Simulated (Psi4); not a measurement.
## SF2: frequency calculation

- system: SF2 (sulfur difluoride), SMILES FSF
- method: PBE0/6-31+G*, RKS (Psi4 1.11)

The geometry was optimised with PBE0/6-31+G*.

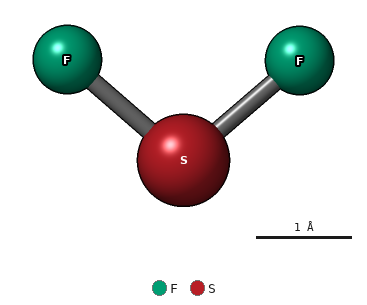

The structure (ball-and-stick view, seen on its broad side). Bond lengths as drawn: F–S 1.62 Å.

**Input file (run.py)**
```python
import numpy as np
from ase.calculators.psi4 import Psi4
from ase import Atoms
from ase.vibrations import Vibrations

atoms = Atoms(['F', 'S', 'F'], positions=[
    [0.450810, 1.137601, 0.373598],
    [-0.611472, 0.128527, -0.320215],
    [0.167128, -1.267482, -0.049992],
])
calc = Psi4(atoms=atoms, method='pbe0', basis='6-31+G*', memory='1600MB', num_threads=1, charge=0, multiplicity=1, label='psi4-calc', reference='rks')
atoms.calc = calc

vib = Vibrations(atoms, delta=0.01)
vib.run()
vib.summary()
```

Command:
```bash
python run.py
```

**Output**
```
gradient() will perform analytic gradient computation.

   => Loading Basis Set <=

    Name: 6-31+G*
    Role: ORBITAL
    Keyword: BASIS

         ---------------------------------------------------------
                                   SCF
                              RKS Reference
                        1 Threads,   1525 MiB Core
         ---------------------------------------------------------

  ==> Geometry <==

    Molecular point group: c1
    Full point group: C1

    Geometry (in Angstrom), charge = 0, multiplicity = 1:

       Center              X                  Y                   Z               Mass
    ------------   -----------------  -----------------  -----------------  -----------------
         F            0.562433786613     1.114137099344     0.429336431499    18.998403162730
         S           -0.499848213387     0.105063099344    -0.264476568501    31.972071174400
         F            0.278751786613    -1.290945900656     0.015746431499    18.998403162730

  Running in c1 symmetry.

  Rotational constants: A =      0.86548  B =      0.29401  C =      0.21946 [cm^-1]
  Rotational constants: A =  25946.49921  B =   8814.21721  C =   6579.21077 [MHz]
  Nuclear repulsion =  111.407877527334719

  Charge       = 0
  Multiplicity = 1
  Electrons    = 34
  Nalpha       = 17
  Nbeta        = 17

  ==> Algorithm <==

  SCF Algorithm Type is DF.
  DIIS enabled.
  MOM disabled.
  Fractional occupation disabled.
  Guess Type is SAD.
  Energy threshold   = 1.00e-08
  Density threshold  = 1.00e-08
  Integral threshold = 1.00e-12

  ==> Primary Basis <==

  Basis Set: 6-31+G*
    Blend: 6-31+G*
    Number of shells: 26
    Number of basis functions: 61
    Number of Cartesian functions: 61
    Spherical Harmonics?: false
    Max angular momentum: 2

  ==> DFT Potential <==

   => LibXC <=

    Version 7.1.2

   => Composite Functional: PBE0 <=

    PBE0 Hyb-GGA Exchange-Correlation Functional

    Deriv               =              1
    GGA                 =           TRUE
    Meta                =          FALSE

    Exchange Hybrid     =           TRUE
    MP2 Hybrid          =          FALSE

   => Exchange Functionals <=

    0.7500   Perdew, Burke & Ernzerhof

   => Exact (HF) Exchange <=

    0.2500               HF

   => Correlation Functionals <=

    1.0000   Perdew, Burke & Ernzerhof

   => LibXC Density Thresholds  <==

    XC_HYB_GGA_XC_PBEH:  1.00E-15

   => Molecular Quadrature <=

    Radial Scheme          =       TREUTLER
    Pruning Scheme         =           NONE
    Nuclear Scheme         =       TREUTLER

    Blocking Scheme        =         OCTREE
    BS radius alpha        =              1
    Pruning alpha          =              1
    Radial Points          =             75
    Spherical Points       =            302
    Total Points           =          66447
    Total Blocks           =            563
    Max Points             =            256
    Max Functions          =             60
    Weights Tolerance      =       1.00E-15

   => Loading Basis Set <=

    Name: (6-31+G* AUX)
    Role: JKFIT
    Keyword: DF_BASIS_SCF

  ==> Integral Setup <==

  DFHelper Memory: AOs need 0.012 GiB; user supplied 1.013 GiB.
  SCF_SUBTYPE=INCORE selected. In-core MEM_DF algorithm will be used.
  Using in-core AOs.

  ==> MemDFJK: Density-Fitted J/K Matrices <==

    J tasked:                   Yes
    K tasked:                   Yes
    wK tasked:                   No
    Memory [MiB]:              1036
    Algorithm:                 Core
    Schwarz Cutoff:           1E-12
    Mask sparsity (%):       0.1612
    Fitting Condition:        1E-10

   => Auxiliary Basis Set <=

  Basis Set: (6-31+G* AUX)
    Blend: HEAVY-AUG-CC-PVDZ-JKFIT
    Number of shells: 96
    Number of basis functions: 352
    Number of Cartesian functions: 352
    Spherical Harmonics?: false
    Max angular momentum: 3

  Cached 100.0% of DFT collocation blocks in 0.105 [GiB].

  Minimum eigenvalue in the overlap matrix is 3.4566066967E-03.
  Reciprocal condition number of the overlap matrix is 5.1828680636E-04.
    Using symmetric orthogonalization.

  ==> Pre-Iterations <==

  SCF Guess: Superposition of Atomic Densities via on-the-fly atomic UHF (no occupation information).

   -------------------------
    Irrep   Nso     Nmo
   -------------------------
     A         61      61
   -------------------------
    Total      61      61
   -------------------------

  ==> Iterations <==

                           Total Energy        Delta E     RMS |[F,P]|

   @DF-RKS iter SAD:  -597.24332725828071   -5.97243e+02   0.00000e+00
   @DF-RKS iter   1:  -597.43309844250587   -1.89771e-01   6.22380e-03 DIIS/ADIIS
   @DF-RKS iter   2:  -597.35627288641399    7.68256e-02   1.00628e-02 DIIS/ADIIS
   @DF-RKS iter   3:  -597.47910427082627   -1.22831e-01   4.99041e-04 DIIS/ADIIS
   @DF-RKS iter   4:  -597.47953527429797   -4.31003e-04   8.48698e-05 DIIS
   @DF-RKS iter   5:  -597.47954893508927   -1.36608e-05   1.80681e-05 DIIS
   @DF-RKS iter   6:  -597.47954914538991   -2.10301e-07   1.47616e-05 DIIS
   @DF-RKS iter   7:  -597.47954942372110   -2.78331e-07   6.66800e-07 DIIS
   @DF-RKS iter   8:  -597.47954942492913   -1.20804e-09   1.75457e-07 DIIS
   @DF-RKS iter   9:  -597.47954942498961   -6.04814e-11   4.23266e-08 DIIS
   @DF-RKS iter  10:  -597.47954942499382   -4.20641e-12   4.30602e-09 DIIS
  Energy and wave function converged.

  ==> Post-Iterations <==

   Electrons on quadrature grid:
      Ntotal   =   33.9999643165 ; deviation = -3.568e-05

    Orbital Energies [Eh]
    ---------------------

    Doubly Occupied:

       1A    -89.201004     2A    -24.850606     3A    -24.850193
       4A     -8.152936     5A     -6.095218     6A     -6.090812
       7A     -6.075398     8A     -1.301671     9A     -1.264027
      10A     -0.772351    11A     -0.589256    12A     -0.544614
      13A     -0.527006    14A     -0.481941    15A     -0.468042
      16A     -0.454376    17A     -0.277937

    Virtual:

      18A     -0.080486    19A     -0.047099    20A      0.025863
      21A      0.062175    22A      0.076758    23A      0.079127
      24A      0.223875    25A      0.232909    26A      0.245046
      27A      0.246694    28A      0.248851    29A      0.303168
      30A      0.324130    31A      0.408430    32A      0.450900
      33A      0.464571    34A      0.476550    35A      0.502744
      36A      0.662334    37A      0.685081    38A      0.712245
      39A      0.963176    40A      0.968627    41A      1.502292
      42A      1.509979    43A      1.527340    44A      1.535272
      45A      1.558781    46A      1.589178    47A      1.802187
      48A      1.803198    49A      1.814601    50A      1.814733
      51A      1.855578    52A      1.912590    53A      1.948736
      54A      1.955808    55A      1.964253    56A      2.033688
      57A      2.534102    58A      2.726944    59A      4.019068
      60A      4.977239    61A      5.085719

    Final Occupation by Irrep:
              A
    DOCC [    17 ]
    NA   [    17 ]
    NB   [    17 ]

  @DF-RKS Final Energy:  -597.47954942499382

   => Energetics <=

    Nuclear Repulsion Energy =            111.4078775273347190
    One-Electron Energy =               -1048.9911311505159119
    Two-Electron Energy =                 375.0453474399745915
    DFT Exchange-Correlation Energy =     -34.9416432417870979
    Empirical Dispersion Energy =           0.0000000000000000
    VV10 Nonlocal Energy =                  0.0000000000000000
    Total Energy =                       -597.4795494249937065

Computation Completed

Properties will be evaluated at   0.000000,   0.000000,   0.000000 [a0]

Properties computed using the SCF density matrix

 Multipole Moments:

 ------------------------------------------------------------------------------------
     Multipole            Electronic (a.u.)      Nuclear  (a.u.)        Total (a.u.)
 ------------------------------------------------------------------------------------

 L = 1.  Multiply by 2.5417464519 to convert [e a0] to [Debye]
 Dipole X            :          0.3098230           -0.8067265           -0.4969034
 Dipole Y            :         -0.0625258            0.1695658            0.1070400
 Dipole Z            :          0.1642091           -0.4268501           -0.2626409
 Magnitude           :                                                    0.5721458

 ------------------------------------------------------------------------------------

	total time  =          3 seconds =       0.05 minutes

         ------------------------------------------------------------
                                   SCF GRAD
         ------------------------------------------------------------

  ==> Geometry <==

    Molecular point group: c1
    Full point group: C1

    Geometry (in Angstrom), charge = 0, multiplicity = 1:

       Center              X                  Y                   Z               Mass
    ------------   -----------------  -----------------  -----------------  -----------------
         F            0.562433786613     1.114137099344     0.429336431499    18.998403162730
         S           -0.499848213387     0.105063099344    -0.264476568501    31.972071174400
         F            0.278751786613    -1.290945900656     0.015746431499    18.998403162730

  Nuclear repulsion =  111.407877527334719

  ==> Basis Set <==

  Basis Set: 6-31+G*
    Blend: 6-31+G*
    Number of shells: 26
    Number of basis functions: 61
    Number of Cartesian functions: 61
    Spherical Harmonics?: false
    Max angular momentum: 2

  ==> DFJKGrad: Density-Fitted SCF Gradients <==

    Gradient:                    1
    J tasked:                  Yes
    K tasked:                  Yes
    wK tasked:                  No
    Integrals threads:           1
    Memory [MiB]:             1144
    Schwarz Cutoff:          1E-12
    Fitting Condition:       1E-10

   => Auxiliary Basis Set <=

  Basis Set: (6-31+G* AUX)
    Blend: HEAVY-AUG-CC-PVDZ-JKFIT
    Number of shells: 96
    Number of basis functions: 352
    Number of Cartesian functions: 352
    Spherical Harmonics?: false
    Max angular momentum: 3

  ==> DFT Potential <==

   => LibXC <=

    Version 7.1.2

   => Composite Functional: PBE0 <=

    PBE0 Hyb-GGA Exchange-Correlation Functional

    Deriv               =              1
    GGA                 =           TRUE
    Meta                =          FALSE

    Exchange Hybrid     =           TRUE
    MP2 Hybrid          =          FALSE

   => Exchange Functionals <=

    0.7500   Perdew, Burke & Ernzerhof

   => Exact (HF) Exchange <=

    0.2500               HF

   => Correlation Functionals <=

    1.0000   Perdew, Burke & Ernzerhof

   => LibXC Density Thresholds  <==

    XC_HYB_GGA_XC_PBEH:  1.00E-15

   => Molecular Quadrature <=

    Radial Scheme          =       TREUTLER
    Pruning Scheme         =           NONE
    Nuclear Scheme         =       TREUTLER

    Blocking Scheme        =         OCTREE
    BS radius alpha        =              1
    Pruning alpha          =              1
    Radial Points          =             75
    Spherical Points       =            302
    Total Points           =          66447
    Total Blocks           =            563
    Max Points             =            256
    Max Functions          =             60
    Weights Tolerance      =       1.00E-15

  -Total Gradient:
     Atom            X                  Y                   Z
    ------   -----------------  -----------------  -----------------
       1        0.000142971791    -0.000154984874     0.000062292215
       2       -0.000815137169     0.000863775666    -0.000357274989
       3        0.000618421431    -0.000700351991     0.000266240618

	total time  =          0 seconds =       0.00 minutes
```

**Standard output**
```
---------------------
  #    meV     cm^-1
---------------------
  0    0.8i      6.7i
  1    0.8i      6.1i
  2    0.5i      4.4i
  3    0.3i      2.8i
  4    0.2i      2.0i
  5    0.2       1.7
  6   41.1     331.1
  7  101.4     818.0
  8  104.0     838.8
---------------------
Zero-point energy: 0.123 eV
```

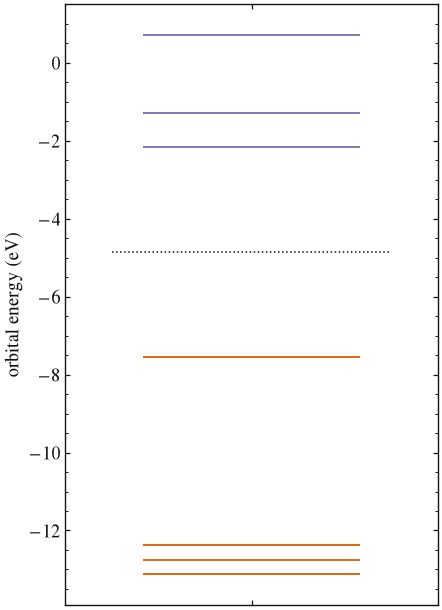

Orbital energies near the frontier; the dotted line parts filled from empty levels, and levels within 0.02 eV of each other stand side by side. Highest filled −7.56 eV, lowest empty −2.17 eV, 5.39 eV apart.

**Key numbers**

- outcome: converged
- total energy: −597.479553 hartree
- basis functions: 61
- HOMO: −7.56 eV
- LUMO: −2.17 eV
- dipole moment: 1.44 D
- hardware: 1 thread of Intel Xeon @ 2.50GHz (Skylake/Cascade Lake), 12 GiB of memory available, shared host
- wall time: 66 s
- peak memory: 0.52 GiB
